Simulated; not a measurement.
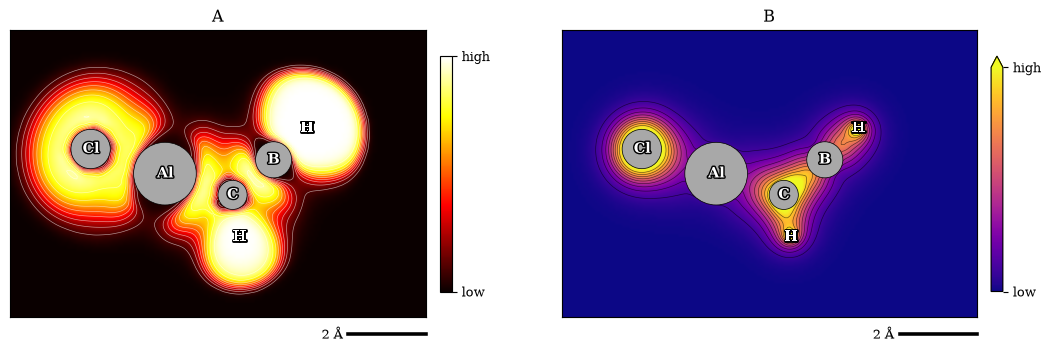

CH2AlBCl (SMILES B=[CH][Al+][Cl]) (charge +1): 2 fields on the molecular plane, with unlabelled colour scales. Grey discs cover the atomic cores.

Geometry: r2SCAN-D4/def2-SVP.

Method: isolated molecule in a Gaussian basis; Kohn-Sham density functional theory, functional PBE0.

**Which field does each panel show? The fields are: electron density and electron localisation function.**

Panel A: electron localisation function. Panel B: electron density. From the grid: C–B (1.40 Å): ρ is about 1.8 e/Å³ halfway; the ELF peaks at about 0.90 between the atoms: a covalent bond. C–Al (1.83 Å): ρ is about 0.78 e/Å³ halfway; the ELF peaks at about 0.90 in the valence shell of C, 0.8 Å from its nucleus, and is about 0.75 at the midpoint.

The run behind this (6 atoms in its input) took 14 s of wall time on one thread of Intel Xeon at 2.5 GHz (Skylake/Cascade Lake). The host was shared, so the time is rough. The program was a development build.
